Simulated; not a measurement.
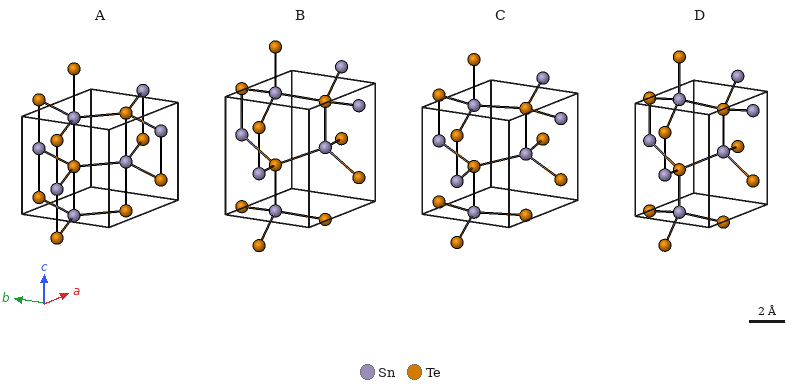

4 geometries from one relaxation of crystalline SnTe (built on the BeO-186 type type), in shuffled order. A ball-and-stick model of the cell of the calculation, seen from a free direction.

Method: DFT, PBEsol, plane waves, PAW. Set-up: plane-wave cutoff 420 eV; k-point mesh 6 × 6 × 4; occupations fermi dirac; smearing width 0.03 eV; no spin polarisation; cell and atoms relaxed; force threshold 0.01 eV/Å; at most 120 steps.

Order the frames from highest to lowest energy.

D, B, C, A. They are steps 0, 3, 5, 15, at +561 meV per atom, +107 meV per atom, +57.5 meV per atom relative to the last. The largest moves relative to the cell, 0.39 Å, are those of Sn and Te atoms. Largest moves by element: Sn 0.39 Å, Te 0.39 Å. The volume changes by +20.8 %, with a = b 4.514 → 5.328 Å (+18.1 %), c 7.331 → 6.352 Å (−13.4 %). Near-neighbour distances that change, for instance: Sn–Te 4.566 → 3.178 Å, Sn–Te 2.765 → 3.174 Å, Sn–Te 2.757 → 3.076 Å. New bonds form: Sn–Te (4.57 → 3.18 Å). Bond angles that change, for instance: Sn–Te–Sn 109.1° → 90.0°, Te–Sn–Te 109.1° → 90.0°, Sn–Te–Sn 109.9° → 120.0°. The space group (tolerance 0.01 Å) goes from P6_3mc (No. 186) to P6_3/mmc (No. 194). After 12 accepted moves (15 points after the start) the energy has fallen by 561 meV per atom. The largest force component goes from 0.12 to 0.00037 eV/Å. Pressure: 15.74 GPa at the start and −0.01 GPa at the end. The line search rejected the trial step at point 8 of the run. At 2 points the geometry stayed and the basis and grid were re-selected for the new cell (energy shift of 8.7 meV per atom at most each time). The run took 22 s on 2 threads of AMD EPYC 9R45 96-Core Processor (Zen 5) (shared host), peak memory 0.5 GiB.
